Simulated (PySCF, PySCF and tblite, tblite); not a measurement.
# C₅H₈S₂: a path driven as rotation about a bond, and NMR exchange

How fast is rotation about a bond in C₅H₈S₂ (`CC(=S)/C=C(\C)S`), and when do the exchanging lines merge?

Computed with tblite 0.8.0 (tight binding) and PySCF 2.14.0 (DFT, with response routines of our own); each step states its level. Atoms count from 0 throughout.

## 1. The starting structure

15 atoms, charge 0, multiplicity 1; geometry from: force field or distance geometry start.

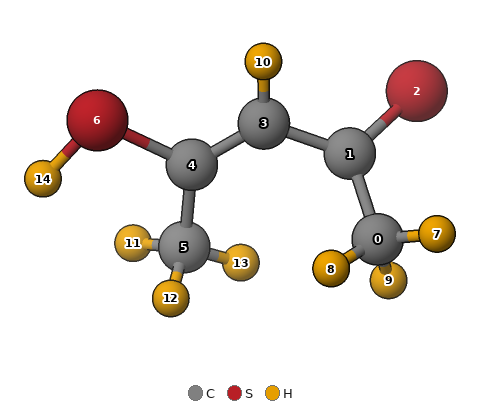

The starting geometry (carbon grey, sulfur red, hydrogen amber), atoms numbered.

## 2. GFN2-xTB relaxation, start minimum

What the job is given:

```
{"job": {"xc": "GFN2-xTB", "basis": "xTB", "kind": "relax"}, "charge": 0, "multiplicity": 1}
C     -1.937800     0.257300    -0.537000
C     -1.379500    -0.228900     0.766600
S     -2.296800    -1.249200     1.751100
C     -0.037800     0.268000     1.197300
C      1.081400     0.176600     0.472300
C      1.196600    -0.491100    -0.880000
S      2.551100     0.863100     1.132800
H     -2.919000     0.727600    -0.366800
H     -1.292900     1.009500    -0.992600
H     -2.065500    -0.576900    -1.228800
H     -0.019500     0.690100     2.203300
H      2.074700    -1.150300    -0.907000
H      1.299500     0.260700    -1.658600
H      0.345300    -1.122700    -1.116200
H      3.395800     0.574200     0.141600
```

Run with:

```sh
$ OMP_NUM_THREADS=1 python ens_run.py task.json out
```

One launch serves the whole session.

The log of the run:

```text
step      E/eV     max force
  0    -577.56620    1.967
  1    -577.64695    0.814
  2    -577.66993    0.633
  3    -577.68058    0.319
  4    -577.68920    0.193
  5    -577.69405    0.184
  6    -577.69873    0.167
  7    -577.70127    0.141
  8    -577.70363    0.118
  9    -577.70576    0.155
 10    -577.70814    0.148
 11    -577.71026    0.112
 12    -577.71186    0.099
 13    -577.71302    0.076
 14    -577.71422    0.093
 15    -577.71588    0.098
 16    -577.71832    0.134
 17    -577.72151    0.163
 18    -577.72480    0.157
 19    -577.72763    0.125
 20    -577.72995    0.112
 21    -577.73240    0.132
 22    -577.73588    0.199
 23    -577.74048    0.226
 24    -577.74545    0.164
 25    -577.74985    0.188
 26    -577.75397    0.184
 27    -577.75814    0.178
 28    -577.76158    0.157
 29    -577.76261    0.301
 30    -577.76598    0.147
 31    -577.76768    0.104
 32    -577.76941    0.122
 33    -577.77054    0.118
 34    -577.77177    0.116
 35    -577.77325    0.124
 36    -577.77538    0.157
 37    -577.77763    0.143
 38    -577.77949    0.097
 39    -577.78098    0.110
 40    -577.78224    0.127
 41    -577.78381    0.137
 42    -577.78588    0.192
 43    -577.78831    0.141
 44    -577.79099    0.109
 45    -577.79289    0.131
 46    -577.79483    0.129
 47    -577.79639    0.155
 48    -577.79752    0.094
 49    -577.79848    0.076
 50    -577.79919    0.067
 51    -577.79976    0.060
 52    -577.80042    0.077
 53    -577.80126    0.074
 54    -577.80224    0.076
 55    -577.80315    0.061
 56    -577.80387    0.058
 57    -577.80447    0.074
 58    -577.80526    0.106
 59    -577.80627    0.094
 60    -577.80764    0.089
 61    -577.80853    0.060
 62    -577.80914    0.062
 63    -577.80970    0.069
 64    -577.81020    0.048
 65    -577.81055    0.049
 66    -577.81082    0.039
 67    -577.81111    0.037
 68    -577.81145    0.036
 69    -577.81182    0.047
 70    -577.81219    0.050
 71    -577.81259    0.050
 72    -577.81302    0.046
 73    -577.81349    0.049
 74    -577.81388    0.040
 75    -577.81415    0.036
 76    -577.81429    0.027
 77    -577.81437    0.020
 78    -577.81444    0.018
 79    -577.81450    0.018
 80    -577.81455    0.019
 81    -577.81461    0.021
 82    -577.81466    0.022
 83    -577.81472    0.017
 84    -577.81478    0.022
 85    -577.81483    0.018
 86    -577.81487    0.015
 87    -577.81489    0.013
 88    -577.81492    0.015
 89    -577.81496    0.020
 90    -577.81500    0.016
 91    -577.81503    0.012
 92    -577.81506    0.014
 93    -577.81508    0.011
 94    -577.81510    0.014
 95    -577.81512    0.012
 96    -577.81515    0.017
 97    -577.81519    0.020
 98    -577.81523    0.017
 99    -577.81528    0.021
100    -577.81534    0.023
101    -577.81542    0.026
102    -577.81550    0.028
103    -577.81559    0.025
104    -577.81570    0.030
105    -577.81579    0.026
106    -577.81586    0.017
107    -577.81591    0.013
108    -577.81595    0.017
109    -577.81598    0.019
110    -577.81602    0.012
111    -577.81604    0.014
112    -577.81607    0.017
113    -577.81610    0.018
114    -577.81616    0.021
115    -577.81621    0.023
116    -577.81629    0.021
117    -577.81639    0.026
118    -577.81653    0.025
119    -577.81666    0.020
120    -577.81672    0.041
121    -577.81679    0.027
122    -577.81684    0.020
123    -577.81694    0.025
124    -577.81701    0.024
125    -577.81709    0.026
126    -577.81717    0.029
127    -577.81726    0.025
128    -577.81737    0.032
129    -577.81737    0.056
130    -577.81755    0.022
131    -577.81763    0.019
132    -577.81776    0.014
133    -577.81780    0.012
134    -577.81784    0.010
135    -577.81786    0.011
136    -577.81789    0.012
137    -577.81792    0.011
138    -577.81795    0.013
139    -577.81798    0.016
140    -577.81803    0.024
141    -577.81809    0.025
142    -577.81813    0.017
143    -577.81815    0.009
144    -577.81816    0.007
145    -577.81817    0.007
146    -577.81818    0.007
147    -577.81818    0.005
148    -577.81819    0.003
```

Relaxing gained 0.252 eV and moved the atoms by 0.60 Å on average (rms).

## 3. Relaxed scan, rotation

What the job is given:

```
{"job": {"xc": "GFN2-xTB", "basis": "xTB", "coordinate": [["t", [3, 4, 6, 14], 0.5], ["t", [5, 4, 6, 14], 0.5]], "kind": "drive"}, "charge": 0, "multiplicity": 1}
C     -1.896222    -0.031212    -0.565041
C     -1.421625     0.074024     0.846788
S     -2.540198     0.141621     2.057248
C     -0.045496     0.136175     1.210753
C      1.077335     0.052949     0.458186
C      1.178774    -0.168665    -1.013106
S      2.585662     0.246048     1.347377
H     -2.975586     0.098103    -0.591926
H     -1.431461     0.724726    -1.194928
H     -1.663530    -1.014775    -0.974056
H      0.107028     0.279648     2.274366
H      2.183637    -0.472341    -1.299955
H      0.937678     0.749420    -1.550836
H      0.486107    -0.942393    -1.333417
H      3.413482     0.134664     0.306635
```

The log of the run:

```text
point  coordinate     E/eV
  0    -74.200     -577.80921
  1    -59.300     -577.78532
  2    -44.500     -577.74180
  3    -29.500     -577.68610
  4    -14.400     -577.63321
  5      0.900     -577.60942
  6     16.300     -577.63081
  7     31.600     -577.68839
  8     46.600     -577.76168
  9     61.500     -577.82975
 10     76.200     -577.87661
 11     90.900     -577.88907
```

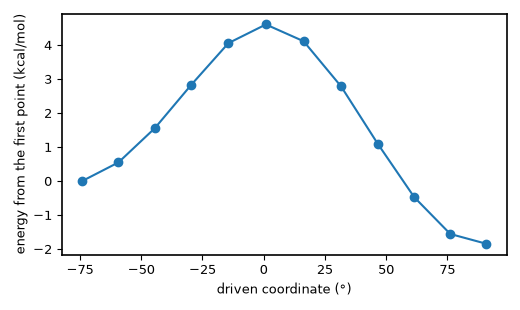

Energy along the scan.

## 4. Nudged elastic band, leg 1

The job, as its differences from that of step 3:

```diff
@@ -1,2 +1,2 @@
-{"job": {"xc": "GFN2-xTB", "basis": "xTB", "coordinate": [["t", [3, 4, 6, 14], 0.5], ["t", [5, 4, 6, 14], 0.5]], "kind": "drive"}, "charge": 0, "multiplicity": 1}
+{"job": {"xc": "GFN2-xTB", "basis": "xTB", "kind": "neb"}, "charge": 0, "multiplicity": 1}
 C     -1.896222    -0.031212    -0.565041
```

The log of the run:

```text
image   E - E0 / eV
  0       0.0000
  1       0.0464
  2       0.1589
  3       0.2047
  4       0.0572
  5      -0.0668
  6      -0.0764
```

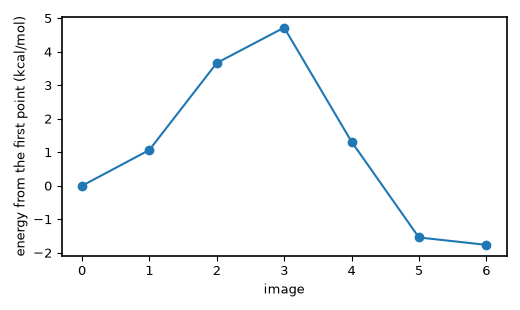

Energy along the band.

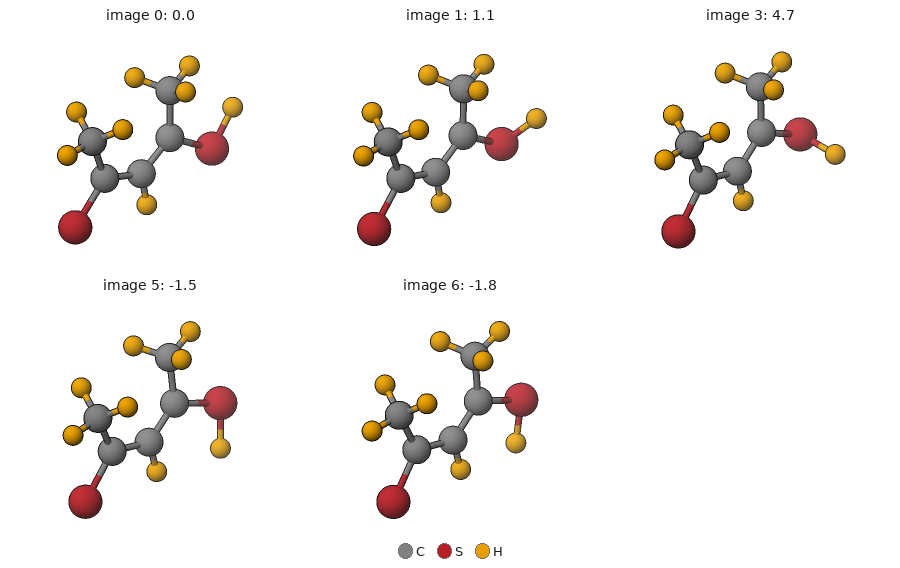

Images along the band, with energies in kcal/mol.

## 5. Saddle search, leg 1

What the job is given:

```
{"job": {"xc": "GFN2-xTB", "basis": "xTB", "kind": "saddle"}, "charge": 0, "multiplicity": 1}
C     -1.876879     0.035604    -0.544418
C     -1.344511     0.158760     0.841635
S     -2.388280     0.374147     2.093256
C      0.056959     0.078772     1.147526
C      1.107497    -0.136251     0.336904
C      1.131806    -0.354109    -1.134896
S      2.733748    -0.225928     1.118012
H     -2.954167     0.183003    -0.536091
H     -1.419870     0.772092    -1.203481
H     -1.666644    -0.955645    -0.946026
H      0.266948     0.195215     2.203713
H      2.141904    -0.594751    -1.457340
H      0.811229     0.547848    -1.656826
H      0.472697    -1.169388    -1.426590
H      2.927563     1.090632     1.164621
```

The log of the run:

```text
step      E/eV     max force
  0    -577.61347   0.0598
  1    -577.61102   0.1226
  2    -577.61220   0.0378
  3    -577.61140   0.0487
  4    -577.61149   0.0346
  5    -577.61150   0.0091
  6    -577.61149   0.0241
  7    -577.61152   0.0052
  8    -577.61152   0.0020
lowest wavenumbers (cm-1): -323.5 29.5 72.0 132.9 164.0 247.5
```

Point group C1; 1 imaginary mode, 324i cm⁻¹, carried by H14. Steps downhill from it reached both ends.

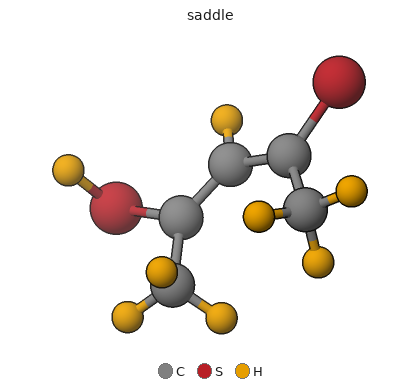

The saddle point.

## 6. Shieldings, start: PBE0/pcSseg-1

What the job is given:

```
{"job": {"kind": "nmr", "xc": "PBE0", "basis": "pcSseg-1", "pop": false}, "charge": 0, "multiplicity": 1}
C     -1.896222    -0.031212    -0.565041
C     -1.421625     0.074024     0.846788
S     -2.540198     0.141621     2.057248
C     -0.045496     0.136175     1.210753
C      1.077335     0.052949     0.458186
C      1.178774    -0.168665    -1.013106
S      2.585662     0.246048     1.347377
H     -2.975586     0.098103    -0.591926
H     -1.431461     0.724726    -1.194928
H     -1.663530    -1.014775    -0.974056
H      0.107028     0.279648     2.274366
H      2.183637    -0.472341    -1.299955
H      0.937678     0.749420    -1.550836
H      0.486107    -0.942393    -1.333417
H      3.413482     0.134664     0.306635
```

The log of the run:

```text
coarse grid: 13640 points
cycle   1  E = -991.0029337496  dE =  8.956e-01  |g| = 4.415e-01  |ddm| = 3.779e+00
cycle   2  E = -990.8859912154  dE =  1.169e-01  |g| = 7.632e-01  |ddm| = 1.752e+00
cycle   3  E = -991.0627485277  dE = -1.768e-01  |g| = 1.722e-01  |ddm| = 1.298e+00
cycle   4  E = -991.0706226313  dE = -7.874e-03  |g| = 4.633e-02  |ddm| = 2.468e-01
cycle   5  E = -991.0711681981  dE = -5.456e-04  |g| = 1.976e-02  |ddm| = 9.349e-02
cycle   6  E = -991.0712693538  dE = -1.012e-04  |g| = 5.452e-03  |ddm| = 2.829e-02
cycle   7  E = -991.0712759733  dE = -6.619e-06  |g| = 2.395e-03  |ddm| = 7.857e-03
final grid: 122512 points
cycle   8  E = -991.1185645710  dE = -4.120e-05  |g| = 1.146e-02  |ddm| = 5.197e-02
cycle   9  E = -991.1184885591  dE =  7.601e-05  |g| = 1.976e-02  |ddm| = 3.368e-02
cycle  10  E = -991.1185950277  dE = -1.065e-04  |g| = 3.274e-03  |ddm| = 2.718e-02
cycle  11  E = -991.1185982573  dE = -3.230e-06  |g| = 3.620e-04  |ddm| = 4.915e-03
cycle  12  E = -991.1185982843  dE = -2.701e-08  |g| = 1.599e-04  |ddm| = 6.028e-04
cycle  13  E = -991.1185982894  dE = -5.099e-09  |g| = 7.363e-05  |ddm| = 2.347e-04
cycle  14  E = -991.1185982907  dE = -1.381e-09  |g| = 1.759e-05  |ddm| = 1.060e-04
cycle  15  E = -991.1185982908  dE = -9.231e-11  |g| = 2.618e-06  |ddm| = 2.683e-05
converged SCF energy = -991.1185982908

GIAO shielding tensors (ppm)
atom      isotropic    diamagn.    paramagn.     s11        s22        s33       span
  0 C      146.518     249.263    -102.745    129.492    134.831    175.231     45.739
  1 C      -56.004     255.925    -311.929   -214.886    -99.951    146.825    361.710
  2 S     -551.982    1055.872   -1607.854  -1794.835   -291.225    430.115   2224.950
  3 C       44.749     251.311    -206.562    -47.092     63.451    117.886    164.978
  4 C       31.608     262.055    -230.447    -51.943      7.186    139.582    191.524
  5 C      156.634     249.480     -92.847    137.500    151.839    180.561     43.061
  6 S      421.559    1054.782    -633.223    263.720    306.464    694.493    430.773
  7 H       28.281      29.166      -0.885     24.048     28.659     32.135      8.088
  8 H       28.843      31.213      -2.370     24.602     30.406     31.521      6.919
  9 H       28.812      30.332      -1.520     25.116     29.534     31.784      6.668
 10 H       24.236      32.427      -8.191     19.791     20.427     32.490     12.699
 11 H       29.986      31.036      -1.051     24.937     31.127     33.892      8.955
 12 H       28.788      30.547      -1.759     25.388     27.234     33.742      8.354
 13 H       28.570      31.690      -3.121     23.692     28.287     33.729     10.037
 14 H       28.429      29.784      -1.355     22.134     28.126     35.029     12.895
```

It took 25 s on 1 thread of Intel Xeon Platinum 8488C, shared host; peak memory 0.79 GiB.

This run: HOMO -6.05 eV, LUMO -2.36 eV; dipole 5.44 D.

## 7. Shieldings, saddle of leg 1: PBE0/pcSseg-1

What the job is given:

```
{"job": {"kind": "nmr", "xc": "PBE0", "basis": "pcSseg-1", "pop": false}, "charge": 0, "multiplicity": 1}
C     -1.882274     0.038068    -0.544315
C     -1.350646     0.163182     0.841634
S     -2.388764     0.441395     2.085110
C      0.047537     0.051428     1.153016
C      1.102656    -0.150054     0.346642
C      1.141138    -0.348286    -1.128009
S      2.716514    -0.239686     1.155043
H     -2.962624     0.160700    -0.533390
H     -1.448555     0.796688    -1.194613
H     -1.643964    -0.940351    -0.959719
H      0.255846     0.155558     2.211064
H      2.164860    -0.514660    -1.454225
H      0.750497     0.526250    -1.647460
H      0.543682    -1.210459    -1.420803
H      2.954098     1.070227     1.090026
```

The log of the run:

```text
coarse grid: 13640 points
cycle   1  E = -991.0055481231  dE =  8.579e-01  |g| = 4.253e-01  |ddm| = 3.782e+00
cycle   2  E = -990.9214861608  dE =  8.406e-02  |g| = 7.020e-01  |ddm| = 1.435e+00
cycle   3  E = -991.0564548882  dE = -1.350e-01  |g| = 1.668e-01  |ddm| = 1.087e+00
cycle   4  E = -991.0639383081  dE = -7.483e-03  |g| = 4.253e-02  |ddm| = 2.579e-01
cycle   5  E = -991.0644556886  dE = -5.174e-04  |g| = 1.088e-02  |ddm| = 8.578e-02
cycle   6  E = -991.0644808168  dE = -2.513e-05  |g| = 5.220e-03  |ddm| = 1.782e-02
cycle   7  E = -991.0644871732  dE = -6.356e-06  |g| = 1.796e-03  |ddm| = 7.032e-03
final grid: 122512 points
cycle   8  E = -991.1112212163  dE = -2.765e-05  |g| = 1.172e-02  |ddm| = 4.591e-02
cycle   9  E = -991.1111217476  dE =  9.947e-05  |g| = 2.171e-02  |ddm| = 4.010e-02
cycle  10  E = -991.1112547282  dE = -1.330e-04  |g| = 3.127e-03  |ddm| = 3.169e-02
cycle  11  E = -991.1112574874  dE = -2.759e-06  |g| = 2.748e-04  |ddm| = 4.052e-03
cycle  12  E = -991.1112574987  dE = -1.127e-08  |g| = 1.678e-04  |ddm| = 5.191e-04
cycle  13  E = -991.1112575051  dE = -6.432e-09  |g| = 5.889e-05  |ddm| = 2.370e-04
cycle  14  E = -991.1112575060  dE = -9.420e-10  |g| = 6.452e-06  |ddm| = 8.009e-05
converged SCF energy = -991.1112575060

GIAO shielding tensors (ppm)
atom      isotropic    diamagn.    paramagn.     s11        s22        s33       span
  0 C      144.754     248.954    -104.200    126.333    133.017    174.913     48.579
  1 C      -66.696     257.647    -324.343   -229.026   -116.685    145.623    374.648
  2 S     -690.966    1056.137   -1747.102  -2153.766   -367.086    447.954   2601.720
  3 C       28.828     251.974    -223.146    -63.074     51.120     98.438    161.512
  4 C       38.879     259.554    -220.675    -65.308     43.512    138.434    203.742
  5 C      155.129     248.911     -93.782    137.331    148.405    179.652     42.320
  6 S      453.961    1054.985    -601.024    138.707    467.690    755.486    616.779
  7 H       28.139      29.143      -1.004     24.080     28.413     31.924      7.843
  8 H       28.732      30.811      -2.080     24.810     30.009     31.376      6.565
  9 H       28.677      30.503      -1.826     24.750     29.860     31.421      6.671
 10 H       23.624      32.773      -9.149     18.811     19.689     32.372     13.561
 11 H       28.891      29.507      -0.616     23.612     30.435     32.627      9.016
 12 H       28.832      30.915      -2.083     24.782     28.146     33.570      8.788
 13 H       28.690      30.632      -1.942     24.387     28.010     33.674      9.286
 14 H       27.634      28.907      -1.273     21.973     25.792     35.137     13.164
```

Run time: 24 s. Hardware: 1 thread of Intel Xeon Platinum 8488C, shared host; peak memory 0.81 GiB.

Key values: HOMO -6.37 eV, LUMO -2.71 eV; dipole 3.59 D.

## 8. Shieldings, end: PBE0/pcSseg-1

What the job is given:

```
{"job": {"kind": "nmr", "xc": "PBE0", "basis": "pcSseg-1", "pop": false}, "charge": 0, "multiplicity": 1}
C     -1.876269    -0.039382    -0.519209
C     -1.266040     0.260085     0.808409
S     -2.253525     0.621077     2.079986
C      0.139270     0.251537     1.049214
C      1.170384    -0.000821     0.209955
C      1.114984    -0.346830    -1.240726
S      2.820430     0.065928     0.805537
H     -2.957890     0.046190    -0.446737
H     -1.519621     0.656549    -1.276966
H     -1.627328    -1.050470    -0.839036
H      0.384783     0.490087     2.077926
H      2.120403    -0.514881    -1.621189
H      0.662834     0.461102    -1.813763
H      0.530417    -1.250230    -1.403327
H      2.542984     0.387618     2.069346
```

The log of the run:

```text
coarse grid: 13640 points
cycle   1  E = -991.0091913004  dE =  8.974e-01  |g| = 4.315e-01  |ddm| = 3.778e+00
cycle   2  E = -990.9043668042  dE =  1.048e-01  |g| = 7.326e-01  |ddm| = 1.648e+00
cycle   3  E = -991.0650948873  dE = -1.607e-01  |g| = 1.723e-01  |ddm| = 1.212e+00
cycle   4  E = -991.0730721287  dE = -7.977e-03  |g| = 4.523e-02  |ddm| = 2.480e-01
cycle   5  E = -991.0736099104  dE = -5.378e-04  |g| = 1.681e-02  |ddm| = 8.732e-02
cycle   6  E = -991.0736830062  dE = -7.310e-05  |g| = 5.420e-03  |ddm| = 2.713e-02
cycle   7  E = -991.0736896902  dE = -6.684e-06  |g| = 2.306e-03  |ddm| = 7.736e-03
final grid: 122512 points
cycle   8  E = -991.1208086739  dE = -3.196e-05  |g| = 1.139e-02  |ddm| = 4.149e-02
cycle   9  E = -991.1207307125  dE =  7.796e-05  |g| = 1.988e-02  |ddm| = 3.308e-02
cycle  10  E = -991.1208389567  dE = -1.082e-04  |g| = 3.201e-03  |ddm| = 2.690e-02
cycle  11  E = -991.1208420134  dE = -3.057e-06  |g| = 3.414e-04  |ddm| = 4.638e-03
cycle  12  E = -991.1208420375  dE = -2.412e-08  |g| = 1.493e-04  |ddm| = 5.314e-04
cycle  13  E = -991.1208420421  dE = -4.640e-09  |g| = 6.336e-05  |ddm| = 2.123e-04
cycle  14  E = -991.1208420431  dE = -1.001e-09  |g| = 1.898e-05  |ddm| = 9.883e-05
cycle  15  E = -991.1208420433  dE = -1.087e-10  |g| = 2.866e-06  |ddm| = 2.657e-05
converged SCF energy = -991.1208420433

GIAO shielding tensors (ppm)
atom      isotropic    diamagn.    paramagn.     s11        s22        s33       span
  0 C      147.106     249.172    -102.066    132.437    132.927    175.955     43.518
  1 C      -55.995     256.984    -312.979   -214.314    -99.595    145.923    360.237
  2 S     -526.447    1056.437   -1582.884  -1704.817   -286.456    411.933   2116.750
  3 C       43.114     252.653    -209.539    -43.331     74.136     98.536    141.867
  4 C       31.192     262.460    -231.268    -52.694      4.243    142.028    194.722
  5 C      164.048     247.974     -83.925    150.007    162.451    179.687     29.680
  6 S      450.598    1055.426    -604.828    280.287    313.395    758.112    477.825
  7 H       28.281      29.208      -0.927     24.029     28.709     32.105      8.076
  8 H       28.824      30.797      -1.973     24.754     30.034     31.683      6.929
  9 H       28.832      30.680      -1.848     24.860     29.878     31.759      6.898
 10 H       24.074      34.274     -10.200     19.323     20.822     32.076     12.754
 11 H       29.796      28.915       0.881     24.601     30.730     34.057      9.456
 12 H       29.088      30.293      -1.205     25.123     27.651     34.490      9.367
 13 H       29.048      30.460      -1.413     24.925     27.815     34.403      9.477
 14 H       27.677      30.316      -2.639     21.457     25.821     35.753     14.296
```

It took 25 s on 1 thread of Intel Xeon Platinum 8488C, shared host; peak memory 0.81 GiB.

Key values: HOMO -6.08 eV, LUMO -2.36 eV; dipole 3.64 D.

(Part 1 of 2 ends here.)
